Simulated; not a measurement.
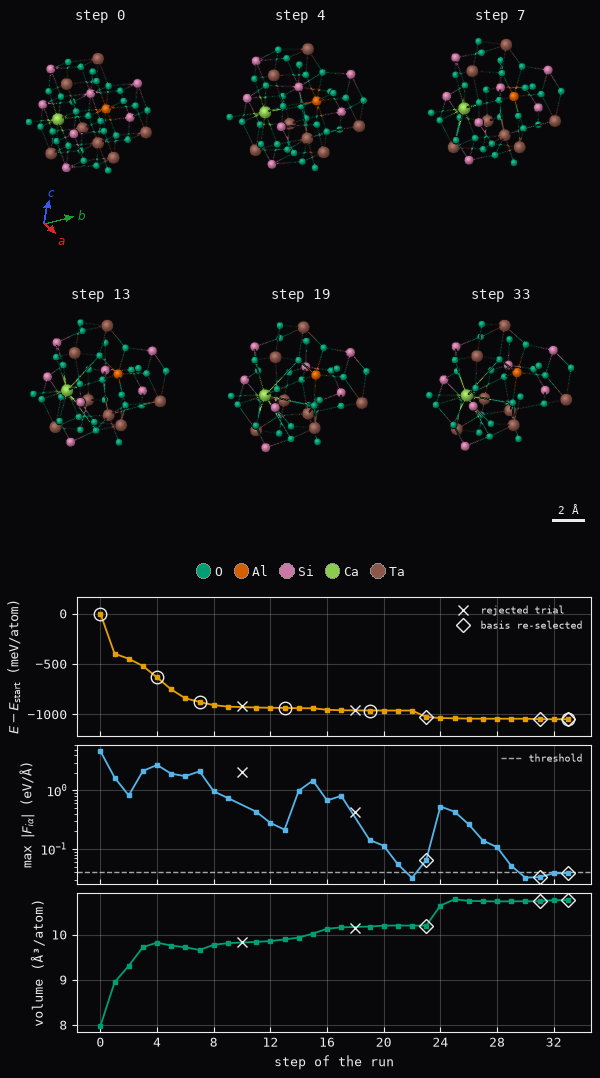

Frames of a relaxation of solid CaTa3AlSi3O16 (a generated structure, set up in P1) (coarse preliminary run), marked on the history of the run. The picture is a ball-and-stick view of the atoms within 4.2 Å of the atom that moves most (axes of the cell of the calculation, reduced to other axes), seen slightly off an axis. Lengths and directions refer to the drawn axes.

Case: elements placed on the fluorite lattice at random.

The calculation used DFT PBE, scalar-relativistic, plane waves, PAW. (plane-wave cutoff 420 eV; k-point mesh 2 × 2 × 2; occupations gaussian; smearing width 0.1 eV; mesh shifted by (0.5, 0.5, 0.5); no spin polarisation; cell and atoms relaxed; force threshold 0.04 eV/Å; at most 50 steps)

Describe the path.

The atom that moves furthest relative to the cell is an O atom (1.10 Å roughly along [−3 2 0]). By element the largest moves are O 1.10 Å, Al 0.88 Å, Si 0.78 Å, Ca 0.57 Å, Ta 0.45 Å. The volume changes by +35.0 %, with a 6.469 → 7.129 Å (+10.2 %), b 6.469 → 7.472 Å (+15.5 %), c 6.469 → 7.205 Å (+11.4 %), α 60.0° → 58.1°, β 60.0° → 53.8°, γ 60.0° → 64.1°. Among the contacts that change: Al–O 2.013 → 3.767 Å, O–Si 1.980 → 3.643 Å, O–Ta 1.980 → 3.501 Å, O–Si 1.975 → 3.420 Å. Near contacts open, among them: Al–O (2.01 → 3.75 Å), Al–O (2.01 → 3.77 Å), Al–O (2.02 → 2.85 Å), O–Si (1.95 → 3.24 Å). Among the angles between lasting bonds that change: O–Al–O 177.9° → 110.4°, O–Si–O 179.4° → 119.0°, Si–O–Ta 109.4° → 160.8°. The space group stays P1 (No. 1). Over 28 accepted moves (33 points after the start) the energy falls by 1048 meV per atom. The largest force component goes from 4.7 to 0.039 eV/Å. Pressure: 68.38 GPa at the start and −0.05 GPa at the end. The line search rejected the trial steps at points 10, 18 of the run, counted from 0. The SCF was repeated 3 times at an unchanged geometry on a basis and grid sized afresh for the cell, which shifted the energy by 63.8 meV per atom at most. Cost: 2.3 min on 4 threads of Arm Neoverse V2, with other jobs on the host, peak memory 0.83 GiB. Energy changes below include the shifts from bases selected anew. From step 0 to 4: an O atom moves most (0.54 Å), volume +23.2 %, energy −634 meV per atom. From step 4 to 7: a Si atom moves most (0.48 Å), volume −1.6 %, energy −243 meV per atom. From step 7 to 13: an O atom moves most (0.45 Å), volume +2.4 %, energy −60.1 meV per atom. From step 13 to 19: an O atom moves most (0.63 Å), volume +2.9 %, energy −25.2 meV per atom. From step 19 to 33: an O atom moves most (0.20 Å), volume +5.7 %, energy −86.4 meV per atom.
